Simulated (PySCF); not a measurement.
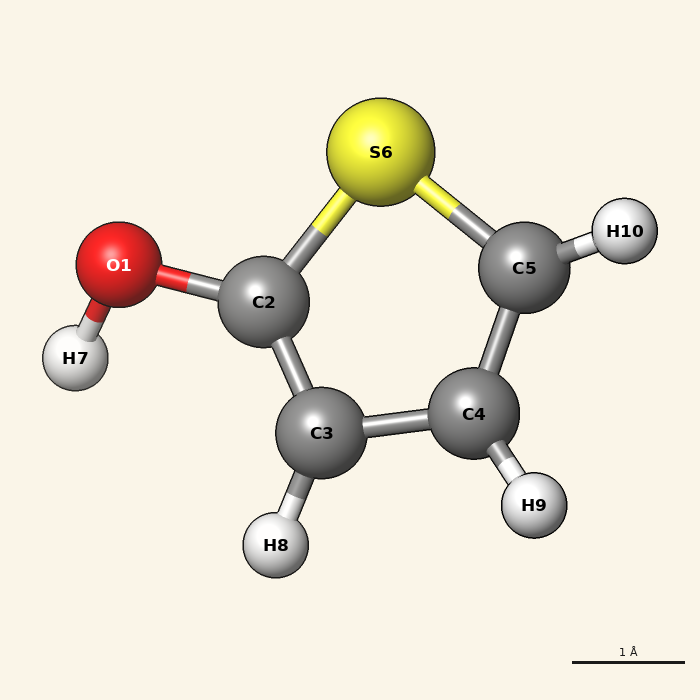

Geometry: a distorted geometry made from a computed GFN2-xTB structure, not a minimum.

What are the angles C2–O1–H7, O1–C2–C3, O1–C2–S6, C3–C2–S6, C2–C3–C4, C2–C3–H8, C4–C3–H8, C3–C4–C5, C3–C4–H9, C5–C4–H9, C4–C5–S6, C4–C5–H10, S6–C5–H10, C2–S6–C5?

| angle | degrees |
| --- | --- |
| C2–O1–H7 | 104.9 |
| O1–C2–C3 | 129.5 |
| O1–C2–S6 | 113.9 |
| C3–C2–S6 | 115.7 |
| C2–C3–C4 | 108.8 |
| C2–C3–H8 | 127.6 |
| C4–C3–H8 | 120.7 |
| C3–C4–C5 | 115.6 |
| C3–C4–H9 | 118.3 |
| C5–C4–H9 | 124.0 |
| C4–C5–S6 | 109.3 |
| C4–C5–H10 | 124.0 |
| S6–C5–H10 | 124.6 |
| C2–S6–C5 | 90.4 |

Cost: the PBE0/pcSseg-1 NMR shielding run behind this (10 atoms in its input) took 16 s of wall time on one thread (processor not recorded).
